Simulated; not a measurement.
# Single-point calculation of Ti

The run: single-point calculation of Ti (Fm-3m, 1 atom in the cell). Method and program: DFT, PBEsol, PAW with the program's default frozen-core files, scalar-relativistic, no spin polarisation.

Its volume is 0.91 times that of the source entry. It belongs to a series of runs on one base structure; here: volume scaled by 0.906, to set the pressure. Figures and captions count atoms from 1; the log counts them from 0 in places.

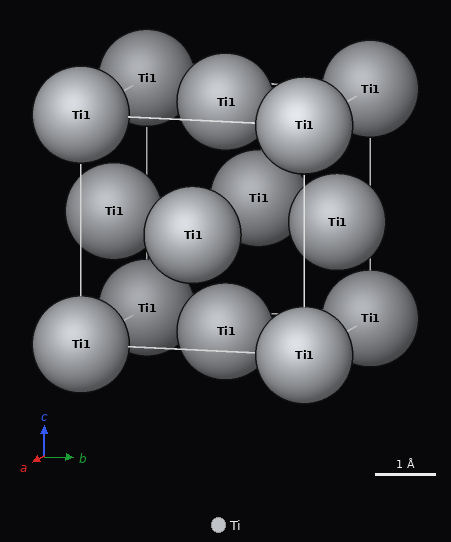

**Figure 1.** The input geometry (spheres-only view of the cell 4 times as large as that of the calculation, set on its symmetry axes, seen slightly off an axis; atoms are numbered from 1 in the order of the input). An atom can appear more than once, as a periodic image.

## Input file
```yaml
crystal:
  lattice:
    - [0.0, 1.9624807823, 1.9624807823]
    - [1.9624807823, 0.0, 1.9624807823]
    - [1.9624807823, 1.9624807823, 0.0]
  atoms:
    - { symbol: Ti, position: [0.0, 0.0, 0.0] }
kpoints:
  mp_grid: { grid: [17, 17, 17] }
scf:
  occupations: { method: fermi_dirac, width: 0.05 }
hamiltonian:
  xc: pbesol
  pseudopotentials: { kind: paw }
output:
  forces: true
  stress: true
  eigenvalues: true
```

Run on 1 thread of Arm Neoverse V2, 112 GiB of memory available, shared host.

Run as:
```bash
dft run input.yaml --threads 1 --pin off --max-ram 3584MiB --backend cpu --events-out ev --progress --plain --runs-dir out
```

## The program's output
```
Engine: dft, aarch64-unknown-linux-gnu
Pseudopotentials: kind: paw
Pseudopotential: Ti, paw, valence charge 12, recommended cutoff 420 eV (normal), Ti.paw
Functional definition: PBEsol
  exchange = pbesol_x
  correlation = pbesol_c
Crystal: 1 atoms, lattice volume = 15.116 Å³
Basis set: ecut = 420 eV, 307 PW (Γ), exchange–correlation on 40×40×40 points (8 copies of the dense FFT grid, shifted against one another)
Bands: 10, of which v1, the nominal top of the filled ones, is band 6 counted from 1 (5 counted from 0)
Symmetry: 48 space group operations
Space group: Fm-3m (ITA 225), of the structure as read, at distance tolerance 2.5e-5 Å
k-points: 165 of 4913
Non-local potential: Ti, projectors of the file, l = 0: 3, l = 1: 2, l = 2: 3, l = 3: 1
PAW form: soft (Blöchl's): semilocal exchange-correlation on the pseudo side does not see the compensation charge
PAW frozen core: Ti, regenerated for the run's functional, and the local potential with it (the file was generated under x = pbe(κ = 0.804, μ = 0.2195149727645171), c = pbe(β = 0.06672455060314922))
PAW one-centre angular grid: Ti, 590 points (default); XC on 64 Gauss nodes
Initial density: superposition of atomic densities (neutral atoms: chi_scale 0, normalization atom), corrected by the library's trained network
Initial wavefunctions: pseudopotential atomic-orbital guess
Functional: x = pbesol(κ = 0.804, μ = 0.12345679012345678), c = pbesol(β = 0.046)
SCF iter   1: F=—  HF=-2473.788395 eV  |F-HF|=—  |Δ(HF+E_count)|=         —  Δρ=6.93e-3  dr2=5.10e-3  ethr=1.77e-3  ⟨swp⟩=4.4  Hψ=8535  notcnv=0
preconditioner: auto → none  [metal: Δε(μ)=0.018 eV  Ē_g=4.776 eV  σ=0.050 eV  W_gap=0.09  n_scr=0 (ndim 8)  ℏωp=19.1 eV  f_vac=0.000  D(μ)=1.37/eV (n_scr^D=14)]
SCF iter   2: F=—  HF=-2473.786640 eV  |F-HF|=—  |Δ(HF+E_count)|=   1.75e-3  Δρ=2.05e-3  dr2=2.55e-4  ethr=4.25e-5  ⟨swp⟩=3.0  Hψ=4549  notcnv=0
SCF iter   3: F=—  HF=-2473.786600 eV  |F-HF|=—  |Δ(HF+E_count)|=   4.04e-5  Δρ=1.04e-3  dr2=3.66e-5  ethr=2.12e-6  ⟨swp⟩=2.8  Hψ=2659  notcnv=0
SCF iter   4: F=—  HF=-2473.786616 eV  |F-HF|=—  |Δ(HF+E_count)|=   1.67e-5  Δρ=1.11e-4  dr2=4.62e-7  ethr=3.05e-7  ⟨swp⟩=1.0  Hψ=1650  notcnv=0
iter 5 did not close the SCF: its close was put off for the readings that it lacked (scf_convergence_deferred on its scf_iter line)
SCF iter   5: F=-2473.786617 eV  HF=-2473.786617 eV  |F-HF|=1.26e-10  |Δ(HF+E_count)|=   2.01e-7  Δρ=5.29e-6  dr2=1.55e-9  ethr=3.85e-9  ⟨swp⟩=1.6  Hψ=1789  notcnv=0
SCF iter   6: F=-2473.786617 eV  HF=-2473.786617 eV  |F-HF|=1.36e-12  |Δ(HF+E_count)|=  3.55e-11  Δρ=4.79e-7  dr2=1.34e-11  ethr=1.29e-11  ⟨swp⟩=1.1  Hψ=4272  notcnv=0
SCF 1 converged in 6 iterations: F = -2473.786617 eV  dr2 = 1.34e-11
  greatest PAW one-centre occupation: 0.999 electrons in one spin orbital (limit 2), on the Ti atom at site 0 (counted from 0), in its partial waves of l = 0
SCF converged after 6 iterations
Free energy (F): -2473.786617 eV
Harris-Foulkes:  -2473.786617 eV  (|F-HF|=1.36e-12)
Internal energy: -2473.774991 eV  (E = F + TS)
E sigma→0 (E₀):  -2473.780804 eV
Entropy (-TS):   -0.011626 eV (-11.626 meV/atom)
Fermi energy:    15.474335 eV
--- Per-component energies (eV) ---
  E_band       = -127.939811
  E_kinetic    = 276.250122
  E_local      = -736.485175  (includes V_loc(G=0)·N_el)
  E_nonlocal   = 9.904481
  E_hartree    = 308.555284
  E_xc         = -97.874728
  E_vxc        = -123.077545  (∫ρ·V_xc dr)
  E_paw        = -1023.177973  (= ΣΔE_a)
  E_vpaw       = -171.642328  (= ΣTr[D̂ρ^β])
  E_aug_tail   = 0.000114  (compensation charges beyond the density's cutoff)
  E_ewald      = -1211.086501
  E_core_change = 0.139384  (= ΣΔE_core)
  E_smearing   = -0.011626  (= −TS)
  E_closure    = -0.000000  (closes the sum)
  Σ components = -2473.786617   (vs F -2473.786617, Δ=0.00e0)
--- Forces (eV/Å), atoms counted from 1 ---
  atom   1  Ti    -0.00000000     0.00000000    -0.00000000
  max |Σ_I F_I| component: 4.11e-32 eV/Å
--- Stress (GPa, compression-positive) ---
       13.328356       0.000000       0.000000
        0.000000      13.328356      -0.000000
       -0.000000      -0.000000      13.328356
  P = ⅓ Tr σ = 13.3284 GPa (133.284 kbar)
--- Band table (eV; the first three rows and the last of 165) ---
  k-point 0: bands = ["-40.7468", "-16.5167", "-16.5167", "-16.5167", "9.1183", "16.4174", "16.4174", "16.4174", "18.3910", "18.3910"]
  k-point 1: bands = ["-40.7395", "-16.5545", "-16.5212", "-16.5212", "9.2465", "16.3324", "16.4667", "16.4667", "18.3567", "18.3567"]
  k-point 2: bands = ["-40.7186", "-16.6619", "-16.5342", "-16.5342", "9.6184", "16.1060", "16.5919", "16.5919", "18.2829", "18.2829"]
  k-point 164: bands = ["-40.4562", "-17.2332", "-17.1663", "-16.8934", "13.5981", "14.8516", "15.1952", "17.9480", "20.0166", "24.5987"]
```

## Summary

```json
{"quantity": "outcome", "value": "converged"}
{"quantity": "space group (tolerance 0.01 Å)", "value": "Fm-3m (225)"}
{"quantity": "electrons treated", "value": "12"}
{"quantity": "free energy", "value": "−2473.7866 eV"}
{"quantity": "Fermi energy", "value": "15.474 eV"}
{"quantity": "pressure", "value": "13.33 GPa"}
{"quantity": "largest force (length of the vector)", "value": "under 0.001 eV/Å"}
{"quantity": "wall time", "value": "1.4 s"}
{"quantity": "peak memory", "value": "0.29 GiB"}
```

## Remarks

The cell is under a pressure of 13.3 GPa at this level, so it is not at its equilibrium volume.
